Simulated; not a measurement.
**Nudged elastic band, with input and output: BH4Br**

The run: nudged elastic band of BH4Br. Method and program: RKS revPBE/def2-TZVP.

It belongs to a series of runs on one base structure; here: band between the two ends.

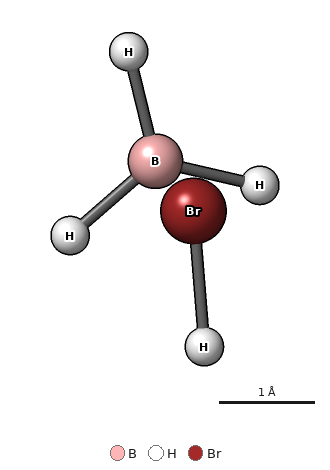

*The starting structure (ball-and-stick view, seen at an oblique angle).*

Bond lengths as drawn: Br–H 1.44 Å and B–H 1.20 to 1.21 Å.

The input
```yaml
crystal:
  periodic: [false, false, false]
  atoms:
    - { symbol: B, position_ang: [0.025885, 0.145055, 0.005334] }
    - { symbol: H, position_ang: [0.195004, 0.768443, 1.022432] }
    - { symbol: H, position_ang: [0.927887, 0.100119, -0.795164] }
    - { symbol: H, position_ang: [-1.096138, -0.061884, -0.379212] }
    - { symbol: Br, position_ang: [0.481804, -2.042475, 0.899798] }
    - { symbol: H, position_ang: [-0.398442, -1.994558, 2.036012] }
basis:
  gaussian: { orbitals: def2-TZVP }
hamiltonian:
  xc: revpbe
neb:
  order_check: false
  images: 7
  f_tol: 0.05
  max_iterations: 60
  optimiser: fire
  climbing: true
  final_atoms:
    - { symbol: B, position_ang: [0.14276162, -0.63597494, -0.83169049] }
    - { symbol: H, position_ang: [-0.34520848, 0.48007432, 2.99442769] }
    - { symbol: H, position_ang: [1.07565213, 0.10511775, -0.72282658] }
    - { symbol: H, position_ang: [-1.00041586, -0.2861302, -0.87754254] }
    - { symbol: Br, position_ang: [0.50391389, -2.50782075, -0.94420766] }
    - { symbol: H, position_ang: [-0.2407033, -0.24056618, 3.17103958] }
  initial_path:
    images:
      - { positions_ang: [[0.025885, 0.145055, 0.005334], [0.195004, 0.768443, 1.022432], [0.927887, 0.100119, -0.795164], [-1.096138, -0.061884, -0.379212], [0.481804, -2.042475, 0.899798], [-0.398442, -1.994558, 2.036012]] }
      - { positions_ang: [[0.00635428, 0.10728315, 0.00371298], [0.14105273, 0.57677578, 1.1514513], [0.93649514, 0.09426369, -0.75072712], [-1.09487533, -0.07011171, -0.42806412], [0.42261688, -2.08308927, 0.86034652], [-0.27564369, -1.71042164, 1.95248044]] }
      - { positions_ang: [[-0.01317643, 0.06951131, 0.00209195], [0.08710145, 0.38510856, 1.28047061], [0.94510327, 0.08840838, -0.70629023], [-1.09361267, -0.07833941, -0.47691624], [0.36342976, -2.12370354, 0.82089504], [-0.15284539, -1.42628529, 1.86894887]] }
      - { positions_ang: [[-0.03270715, 0.03173946, 0.00047093], [0.03315018, 0.19344133, 1.40948991], [0.95371141, 0.08255307, -0.66185335], [-1.09235, -0.08656712, -0.52576835], [0.30424264, -2.16431781, 0.78144356], [-0.03004708, -1.14214893, 1.78541731]] }
      - { positions_ang: [[-0.05223787, -0.00603239, -0.0011501], [-0.02080109, 0.00177411, 1.53850921], [0.96231954, 0.07669776, -0.61741647], [-1.09108733, -0.09479483, -0.57462047], [0.24505552, -2.20493208, 0.74199208], [0.09275122, -0.85801258, 1.70188575]] }
      - { positions_ang: [[-0.003488, -0.16351803, -0.2087852], [-0.10190294, 0.12134916, 1.90248883], [0.99065269, 0.08380276, -0.64376899], [-1.06841946, -0.14262867, -0.65035099], [0.30977012, -2.28065425, 0.32044214], [0.00938759, -0.70365098, 2.06917421]] }
      - { positions_ang: [[0.04526187, -0.32100366, -0.4164203], [-0.18300479, 0.24092422, 2.26646845], [1.01898584, 0.09090775, -0.67012152], [-1.04575159, -0.19046251, -0.72608151], [0.37448471, -2.35637642, -0.10110779], [-0.07397604, -0.54928938, 2.43646267]] }
      - { positions_ang: [[0.09401175, -0.4784893, -0.62405539], [-0.26410663, 0.36049927, 2.63044807], [1.04731899, 0.09801275, -0.69647405], [-1.02308372, -0.23829635, -0.80181202], [0.4391993, -2.43209858, -0.52265773], [-0.15733967, -0.39492778, 2.80375112]] }
      - { positions_ang: [[0.14276162, -0.63597494, -0.83169049], [-0.34520848, 0.48007432, 2.99442769], [1.07565213, 0.10511775, -0.72282658], [-1.00041586, -0.2861302, -0.87754254], [0.50391389, -2.50782075, -0.94420766], [-0.2407033, -0.24056618, 3.17103958]] }
```

Launch command:
```bash
dft run input.yaml --threads 2 --pin off --max-ram 3072MiB --backend cpu --events-out ev --progress --plain --runs-dir out
```

Output
```
Engine: dft, x86_64-unknown-linux-gnu
Functional definition: revPBE
  parameter kappa = 1.245
  parameter beta = 0.06672455060314922
  exchange = pbe_x(kappa = kappa, mu = beta*pi^2/3)
  correlation = pbe_c(beta = beta)
721 factors; their error is unknown
mean field evaluation 1: about -70775.3242 eV, gradient 4.1e1 eV
mean field evaluation 2: about -70754.0366 eV, gradient 7.9e1 eV
mean field evaluation 4: about -70780.6875 eV, gradient 6.7e0 eV
mean field evaluation 8: about -70780.8009 eV, gradient 1.8e-1 eV
mean field evaluation 16: about -70780.8010 eV, gradient 1.6e-5 eV
mean field -70780.80096377 eV, -2601.1464584685 hartree, gradient 1.6e-5 eV, S^2 0.000000; 0 other end points of the search recorded, 0 dependent functions left out
the calculation of the forces begins
reference -70780.80100983 eV, -2601.1464601613 hartree; 22, 22 occupied and 81, 81 virtual orbitals, 721 factors
721 factors; their error is unknown
mean field -70781.45481466 eV, -2601.1704870457 hartree, gradient 3.0e-5 eV, S^2 0.000000; 0 other end points of the search recorded, 0 dependent functions left out
[... from here on the field's lines of each further geometry are left out, up to the last ...]
NEB iter   1: max|band force component| = 4.252e0 eV/Å  barrier→ = 1.4440 eV  barrier← = 2.0979 eV  Δτ_max = 0.0634 Å  (232 SCF iters)
NEB iter   2: max|band force component| = 3.198e0 eV/Å  barrier→ = 1.1984 eV  barrier← = 1.8522 eV  Δτ_max = 0.1090 Å  (204 SCF iters)
NEB iter   3: max|band force component| = 2.351e0 eV/Å  barrier→ = 0.9034 eV  barrier← = 1.5572 eV  Δτ_max = 0.0086 Å  (203 SCF iters)
NEB iter   4: max|band force component| = 1.960e0 eV/Å  barrier→ = 0.8785 eV  barrier← = 1.5323 eV  Δτ_max = 0.0150 Å  (211 SCF iters)
NEB iter   5: max|band force component| = 1.867e0 eV/Å  barrier→ = 0.8281 eV  barrier← = 1.4819 eV  Δτ_max = 0.0219 Å  (209 SCF iters)
NEB iter   6: max|band force component| = 1.722e0 eV/Å  barrier→ = 0.7508 eV  barrier← = 1.4047 eV  Δτ_max = 0.0289 Å  (206 SCF iters)
NEB iter   7: max|band force component| = 1.510e0 eV/Å  barrier→ = 0.6461 eV  barrier← = 1.3000 eV  Δτ_max = 0.0058 Å  (205 SCF iters)
NEB iter   8: max|band force component| = 1.469e0 eV/Å  barrier→ = 0.6224 eV  barrier← = 1.2763 eV  Δτ_max = 0.0116 Å  (185 SCF iters)
NEB iter   9: max|band force component| = 1.385e0 eV/Å  barrier→ = 0.5754 eV  barrier← = 1.2292 eV  Δτ_max = 0.0175 Å  (210 SCF iters)
NEB iter  10: max|band force component| = 1.254e0 eV/Å  barrier→ = 0.5057 eV  barrier← = 1.1596 eV  Δτ_max = 0.0231 Å  (209 SCF iters)
NEB iter  11: max|band force component| = 1.066e0 eV/Å  barrier→ = 0.4158 eV  barrier← = 1.0696 eV  Δτ_max = 0.0050 Å  (210 SCF iters)
NEB iter  12: max|band force component| = 1.036e0 eV/Å  barrier→ = 0.3961 eV  barrier← = 1.0500 eV  Δτ_max = 0.0099 Å  (159 SCF iters)
NEB iter  13: max|band force component| = 9.993e-1 eV/Å  barrier→ = 0.3578 eV  barrier← = 1.0116 eV  Δτ_max = 0.0145 Å  (185 SCF iters)
NEB iter  14: max|band force component| = 9.345e-1 eV/Å  barrier→ = 0.3192 eV  barrier← = 0.9730 eV  Δτ_max = 0.0188 Å  (203 SCF iters)
NEB iter  15: max|band force component| = 8.599e-1 eV/Å  barrier→ = 0.3063 eV  barrier← = 0.9601 eV  Δτ_max = 0.0227 Å  (202 SCF iters)
NEB iter  16: max|band force component| = 7.594e-1 eV/Å  barrier→ = 0.2912 eV  barrier← = 0.9450 eV  Δτ_max = 0.0263 Å  (192 SCF iters)
NEB iter  17: max|band force component| = 6.944e-1 eV/Å  barrier→ = 0.2746 eV  barrier← = 0.9284 eV  Δτ_max = 0.0326 Å  (193 SCF iters)
NEB iter  18: max|band force component| = 6.484e-1 eV/Å  barrier→ = 0.2556 eV  barrier← = 0.9094 eV  Δτ_max = 0.0394 Å  (207 SCF iters)
NEB iter  19: max|band force component| = 6.101e-1 eV/Å  barrier→ = 0.2354 eV  barrier← = 0.8892 eV  Δτ_max = 0.0037 Å  (208 SCF iters)
NEB iter  20: max|band force component| = 6.054e-1 eV/Å  barrier→ = 0.2333 eV  barrier← = 0.8871 eV  Δτ_max = 0.0074 Å  (157 SCF iters)
NEB iter  21: max|band force component| = 5.971e-1 eV/Å  barrier→ = 0.2292 eV  barrier← = 0.8830 eV  Δτ_max = 0.0110 Å  (179 SCF iters)
NEB iter  22: max|band force component| = 5.871e-1 eV/Å  barrier→ = 0.2234 eV  barrier← = 0.8772 eV  Δτ_max = 0.0036 Å  (185 SCF iters)
NEB iter  23: max|band force component| = 5.842e-1 eV/Å  barrier→ = 0.2216 eV  barrier← = 0.8755 eV  Δτ_max = 0.0072 Å  (147 SCF iters)
NEB iter  24: max|band force component| = 5.788e-1 eV/Å  barrier→ = 0.2183 eV  barrier← = 0.8721 eV  Δτ_max = 0.0109 Å  (176 SCF iters)
NEB iter  25: max|band force component| = 5.715e-1 eV/Å  barrier→ = 0.2134 eV  barrier← = 0.8673 eV  Δτ_max = 0.0145 Å  (184 SCF iters)
NEB iter  26: max|band force component| = 5.628e-1 eV/Å  barrier→ = 0.2075 eV  barrier← = 0.8613 eV  Δτ_max = 0.0181 Å  (180 SCF iters)
NEB iter  27: max|band force component| = 5.525e-1 eV/Å  barrier→ = 0.2006 eV  barrier← = 0.8545 eV  Δτ_max = 0.0217 Å  (188 SCF iters)
NEB iter  28: max|band force component| = 5.396e-1 eV/Å  barrier→ = 0.1935 eV  barrier← = 0.8473 eV  Δτ_max = 0.0283 Å  (188 SCF iters)
NEB iter  29: max|band force component| = 5.198e-1 eV/Å  barrier→ = 0.1857 eV  barrier← = 0.8395 eV  Δτ_max = 0.0040 Å  (196 SCF iters)
NEB iter  30: max|band force component| = 5.092e-1 eV/Å  barrier→ = 0.1848 eV  barrier← = 0.8387 eV  Δτ_max = 0.0080 Å  (146 SCF iters)
NEB iter  31: max|band force component| = 3.421e-1 eV/Å  barrier→ = 0.1833 eV  barrier← = 0.8371 eV  CI = image 3  Δτ_max = 0.0075 Å  (167 SCF iters)
NEB iter  32: max|band force component| = 3.304e-1 eV/Å  barrier→ = 0.1815 eV  barrier← = 0.8354 eV  CI = image 3  Δτ_max = 0.0099 Å  (184 SCF iters)
NEB iter  33: max|band force component| = 3.151e-1 eV/Å  barrier→ = 0.1798 eV  barrier← = 0.8336 eV  CI = image 3  Δτ_max = 0.0120 Å  (189 SCF iters)
NEB iter  34: max|band force component| = 2.964e-1 eV/Å  barrier→ = 0.1782 eV  barrier← = 0.8321 eV  CI = image 3  Δτ_max = 0.0142 Å  (189 SCF iters)
NEB iter  35: max|band force component| = 2.748e-1 eV/Å  barrier→ = 0.1769 eV  barrier← = 0.8307 eV  CI = image 3  Δτ_max = 0.0181 Å  (196 SCF iters)
NEB iter  36: max|band force component| = 2.478e-1 eV/Å  barrier→ = 0.1757 eV  barrier← = 0.8295 eV  CI = image 3  Δτ_max = 0.0227 Å  (194 SCF iters)
NEB iter  37: max|band force component| = 2.147e-1 eV/Å  barrier→ = 0.1747 eV  barrier← = 0.8286 eV  CI = image 3  Δτ_max = 0.0021 Å  (196 SCF iters)
NEB iter  38: max|band force component| = 2.099e-1 eV/Å  barrier→ = 0.1747 eV  barrier← = 0.8286 eV  CI = image 3  Δτ_max = 0.0042 Å  (138 SCF iters)
NEB iter  39: max|band force component| = 2.005e-1 eV/Å  barrier→ = 0.1747 eV  barrier← = 0.8285 eV  CI = image 3  Δτ_max = 0.0062 Å  (158 SCF iters)
NEB iter  40: max|band force component| = 1.869e-1 eV/Å  barrier→ = 0.1747 eV  barrier← = 0.8285 eV  CI = image 3  Δτ_max = 0.0081 Å  (157 SCF iters)
NEB iter  41: max|band force component| = 1.696e-1 eV/Å  barrier→ = 0.1747 eV  barrier← = 0.8285 eV  CI = image 3  Δτ_max = 0.0098 Å  (175 SCF iters)
NEB iter  42: max|band force component| = 1.496e-1 eV/Å  barrier→ = 0.1746 eV  barrier← = 0.8285 eV  CI = image 3  Δτ_max = 0.0112 Å  (183 SCF iters)
NEB iter  43: max|band force component| = 1.278e-1 eV/Å  barrier→ = 0.1746 eV  barrier← = 0.8285 eV  CI = image 3  Δτ_max = 0.0138 Å  (183 SCF iters)
NEB iter  44: max|band force component| = 1.029e-1 eV/Å  barrier→ = 0.1746 eV  barrier← = 0.8285 eV  CI = image 3  Δτ_max = 0.0163 Å  (190 SCF iters)
NEB iter  45: max|band force component| = 8.429e-2 eV/Å  barrier→ = 0.1746 eV  barrier← = 0.8285 eV  CI = image 3  Δτ_max = 0.0186 Å  (188 SCF iters)
NEB iter  46: max|band force component| = 8.118e-2 eV/Å  barrier→ = 0.1746 eV  barrier← = 0.8285 eV  CI = image 3  Δτ_max = 0.0202 Å  (187 SCF iters)
NEB iter  47: max|band force component| = 7.754e-2 eV/Å  barrier→ = 0.1746 eV  barrier← = 0.8285 eV  CI = image 3  Δτ_max = 0.0208 Å  (189 SCF iters)
NEB iter  48: max|band force component| = 7.297e-2 eV/Å  barrier→ = 0.1746 eV  barrier← = 0.8284 eV  CI = image 3  Δτ_max = 0.0241 Å  (188 SCF iters)
NEB iter  49: max|band force component| = 6.689e-2 eV/Å  barrier→ = 0.1745 eV  barrier← = 0.8284 eV  CI = image 3  Δτ_max = 0.0020 Å  (196 SCF iters)
NEB iter  50: max|band force component| = 6.496e-2 eV/Å  barrier→ = 0.1745 eV  barrier← = 0.8284 eV  CI = image 3  Δτ_max = 0.0041 Å  (138 SCF iters)
NEB iter  51: max|band force component| = 6.195e-2 eV/Å  barrier→ = 0.1745 eV  barrier← = 0.8283 eV  CI = image 3  Δτ_max = 0.0060 Å  (157 SCF iters)
NEB iter  52: max|band force component| = 5.876e-2 eV/Å  barrier→ = 0.1744 eV  barrier← = 0.8283 eV  CI = image 3  Δτ_max = 0.0079 Å  (159 SCF iters)
NEB iter  53: max|band force component| = 5.569e-2 eV/Å  barrier→ = 0.1744 eV  barrier← = 0.8282 eV  CI = image 3  Δτ_max = 0.0097 Å  (168 SCF iters)
NEB iter  54: max|band force component| = 5.267e-2 eV/Å  barrier→ = 0.1743 eV  barrier← = 0.8282 eV  CI = image 3  Δτ_max = 0.0114 Å  (180 SCF iters)
the calculation of the forces begins
reference -70781.44889888 eV, -2601.1702696447 hartree; 22, 22 occupied and 81, 81 virtual orbitals, 721 factors
721 factors; their error is unknown
mean field evaluation 2720: about -70780.6267 eV, gradient 7.1e-4 eV
mean field -70780.62667466 eV, -2601.1400534617 hartree, gradient 1.7e-5 eV, S^2 0.000000; 1 other end points of the search recorded, 0 dependent functions left out
the calculation of the forces begins
reference -70780.62671985 eV, -2601.1400551224 hartree; 22, 22 occupied and 81, 81 virtual orbitals, 721 factors
NEB iter  55: max|band force component| = 4.935e-2 eV/Å  barrier→ = 0.1743 eV  barrier← = 0.8281 eV  CI = image 3  Δτ_max = 0.0000 Å  (380 SCF iters)
```

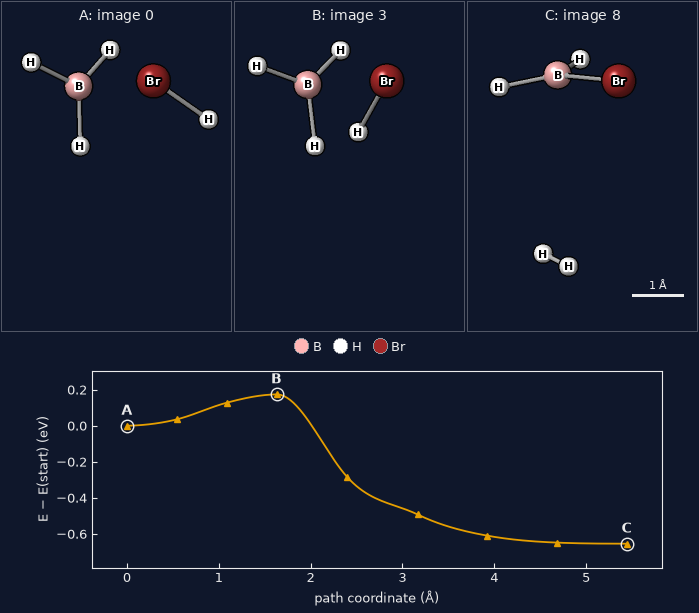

*Images of the last band (counted from 0; ball-and-stick, seen at an oblique angle) above the energy along the path; the line is a cubic interpolation that uses the forces.*

The highest image is number 3, 0.174 eV above the start and 0.828 eV above the end (the climbing image); the end lies 0.654 eV below the start. The path is 5.44 Å long. The band converged in 55 iterations.

```
Total energy: -70780.62671985 eV, -2601.1400551224 hartree
Atom 0 at    -0.040698    -0.002636     0.106827 Å, force    -0.002688     0.003283    -0.001188 eV/Å
Atom 1 at    -0.046604     0.380190     1.278746 Å, force    -0.003323     0.001843    -0.002423 eV/Å
Atom 2 at     0.994300     0.115749    -0.481372 Å, force    -0.001721    -0.000870     0.002000 eV/Å
Atom 3 at    -1.109710    -0.111250    -0.419033 Å, force     0.002370     0.002022    -0.001711 eV/Å
Atom 4 at     0.238833    -2.418496     0.841508 Å, force    -0.002473     0.000000     0.002134 eV/Å
Atom 5 at     0.099879    -1.048857     1.462525 Å, force     0.007836    -0.006279     0.001188 eV/Å
Dipole moment:     0.003999    -0.007246     0.136798 e Å
this run last wrote the band of iteration 55 to [file]
```

The last band as extended XYZ (Å, eV, eV/Å)
```
6
Properties=species:S:1:pos:R:3:forces:R:3 image=0 energy=-70780.80096
B     0.0259    0.1451    0.0053   -0.0042   0.0069   0.0075
H     0.1950    0.7684    1.0224    0.0083   0.0106  -0.0052
H     0.9279    0.1001   -0.7952   -0.0014  -0.0011  -0.0037
H    -1.0961   -0.0619   -0.3792   -0.0059   0.0017  -0.0049
Br    0.4818   -2.0425    0.8998    0.0051  -0.0083   0.0158
H    -0.3984   -1.9946    2.0360   -0.0018  -0.0098  -0.0096
6
Properties=species:S:1:pos:R:3:forces:R:3 image=1 energy=-70780.76540
B     0.0021    0.1235   -0.0024    0.0037   0.0026  -0.0140
H     0.0701    0.6021    1.1028    0.0066   0.0293  -0.0255
H     0.9774    0.1593   -0.7056   -0.0007  -0.0002  -0.0230
H    -1.0825   -0.0532   -0.4922    0.0029   0.0132  -0.0182
Br    0.3134   -2.2157    0.8153    0.0036   0.0643  -0.0171
H    -0.1445   -1.7014    2.0714   -0.0160  -0.1094   0.0977
6
Properties=species:S:1:pos:R:3:forces:R:3 image=2 energy=-70780.67309
B    -0.0342    0.1138    0.0351   -0.0031   0.0300  -0.0189
H    -0.0182    0.5129    1.1782   -0.0043   0.0268  -0.0231
H     0.9858    0.1468   -0.5957   -0.0031   0.0090  -0.0243
H    -1.0961   -0.0723   -0.4917    0.0032   0.0136  -0.0291
Br    0.2471   -2.4169    0.8474   -0.0026   0.0058  -0.0161
H     0.0516   -1.3696    1.8160    0.0099  -0.0852   0.1115
6
Properties=species:S:1:pos:R:3:forces:R:3 image=3 energy=-70780.62668
B    -0.0407   -0.0026    0.1068   -0.0027   0.0033  -0.0012
H    -0.0466    0.3802    1.2787   -0.0033   0.0018  -0.0024
H     0.9943    0.1157   -0.4814   -0.0017  -0.0009   0.0020
H    -1.1097   -0.1113   -0.4190    0.0024   0.0020  -0.0017
Br    0.2388   -2.4185    0.8415   -0.0025   0.0000   0.0021
H     0.0999   -1.0489    1.4625    0.0078  -0.0063   0.0012
6
Properties=species:S:1:pos:R:3:forces:R:3 image=4 energy=-70781.08552
B     0.0016   -0.4046    0.0890    0.0413  -0.3933  -0.0369
H    -0.0393    0.2749    1.3606    0.0061  -0.0803   0.0452
H     0.9884    0.1214   -0.3446   -0.0041  -0.0221   0.1055
H    -1.0958   -0.1120   -0.2956    0.0127  -0.0207   0.0996
Br    0.2366   -2.4184    0.4771   -0.0088   0.0195  -0.2563
H     0.0445   -0.5467    1.5028   -0.0472   0.4969   0.0430
6
Properties=species:S:1:pos:R:3:forces:R:3 image=5 energy=-70781.29262
B     0.0367   -0.5396   -0.1943    0.0118  -0.0626  -0.1052
H    -0.1231    0.3192    1.7824   -0.0078   0.0426   0.1110
H     1.0072    0.1508   -0.3078    0.0047  -0.0272  -0.0211
H    -1.0839   -0.1467   -0.3403    0.0035  -0.0287  -0.0212
Br    0.3063   -2.4482   -0.0302    0.0032  -0.0178  -0.1016
H    -0.0072   -0.4209    1.8794   -0.0154   0.0936   0.1380
6
Properties=species:S:1:pos:R:3:forces:R:3 image=6 energy=-70781.41041
B     0.0704   -0.5414   -0.4597    0.0045  -0.0151  -0.0261
H    -0.1945    0.3021    2.2542   -0.0040   0.0151   0.0511
H     1.0294    0.1730   -0.5013   -0.0021  -0.0150  -0.0028
H    -1.0598   -0.1624   -0.5617    0.0057  -0.0151  -0.0070
Br    0.3665   -2.4205   -0.2476    0.0046  -0.0148  -0.0641
H    -0.0760   -0.4361    2.3054   -0.0087   0.0449   0.0489
6
Properties=species:S:1:pos:R:3:forces:R:3 image=7 energy=-70781.44885
B     0.1056   -0.5686   -0.6729    0.0014  -0.0026  -0.0041
H    -0.2638    0.3508    2.6402   -0.0009  -0.0005   0.0150
H     1.0534    0.1613   -0.6698    0.0001  -0.0028  -0.0010
H    -1.0301   -0.2061   -0.7721    0.0003  -0.0026  -0.0016
Br    0.4286   -2.4448   -0.5137    0.0013  -0.0033  -0.0135
H    -0.1577   -0.3779    2.7774   -0.0021   0.0118   0.0052
6
Properties=species:S:1:pos:R:3:forces:R:3 image=8 energy=-70781.45482
B     0.1428   -0.6360   -0.8317   -0.0013   0.0078  -0.0024
H    -0.3452    0.4801    2.9944    0.0017  -0.0123   0.0039
H     1.0757    0.1051   -0.7228    0.0002  -0.0027   0.0009
H    -1.0004   -0.2861   -0.8775    0.0006  -0.0027   0.0009
Br    0.5039   -2.5078   -0.9442    0.0005  -0.0027   0.0003
H    -0.2407   -0.2406    3.1710   -0.0018   0.0126  -0.0036
```

Results in brief

```json
{"quantity": "outcome", "value": "converged"}
{"quantity": "highest image above the start", "value": "0.174 eV"}
{"quantity": "highest image above the end", "value": "0.828 eV"}
{"quantity": "hardware", "value": "2 threads of Intel Xeon @ 2.50GHz (Skylake/Cascade Lake), 32 GiB of memory available, shared host"}
{"quantity": "wall time", "value": "12 min (CPU time 22 min)"}
{"quantity": "peak memory", "value": "0.18 GiB"}
```

Remarks

Whether the highest image is a saddle point, and of what order, was not checked.
